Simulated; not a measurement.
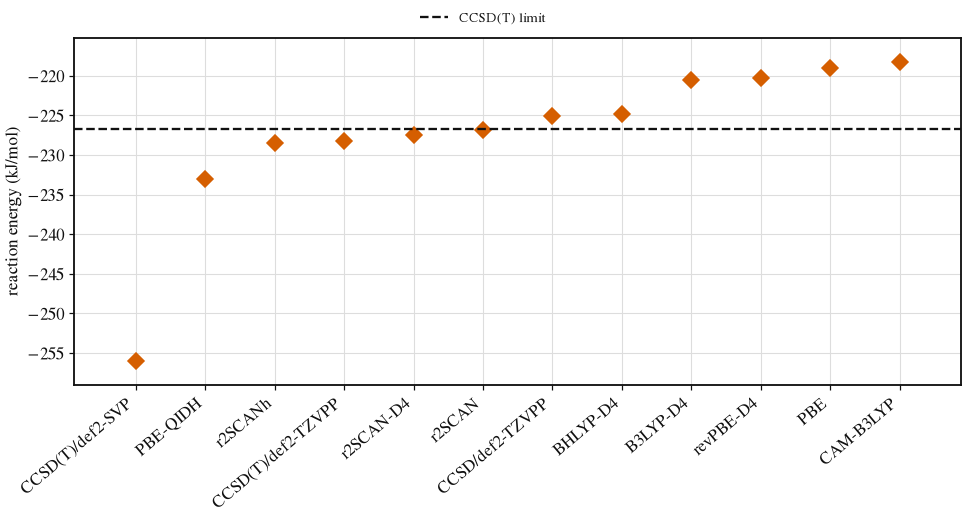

Electronic reaction energy of SiPH₅O (OP[SiH3]) + CH₇BOSi (OCB[SiH3]) → Si₂PH₇ ([SiH3]P[SiH3]) + CH₅BO₂ (OBCO) (SMILES in brackets) at several levels (functionals in def2-TZVPP unless a basis is named), isolated molecules at PBE0-D4 triple-zeta geometries, minima by their frequencies, no zero-point or thermal terms. The line is frozen-core CCSD(T) at the basis limit (MP2 extrapolated from triple and quadruple zeta, plus CCSD(T) less MP2 in a smaller set). PBE-QIDH holds a correlation term that converges slowly with the basis, so part of the distance to the limit is basis error. No dispersion term is added to PBE-QIDH, r2SCANh, r2SCAN, PBE and CAM-B3LYP. The distance of CCSD(T)/def2-SVP, CCSD(T)/def2-TZVPP and CCSD/def2-TZVPP to the limit includes basis error.

> What range do the values span, the line included?

From −256.0 kJ/mol (CCSD(T)/def2-SVP) to −218.2 kJ/mol (CAM-B3LYP).

> Which level comes closest to the line (CCSD(T) limit), and which misses most?

Closest r2SCAN (−226.8 kJ/mol), against −226.7 kJ/mol; farthest CCSD(T)/def2-SVP (−256.0 kJ/mol).

Known limits of this run: one conformer of each flexible molecule.
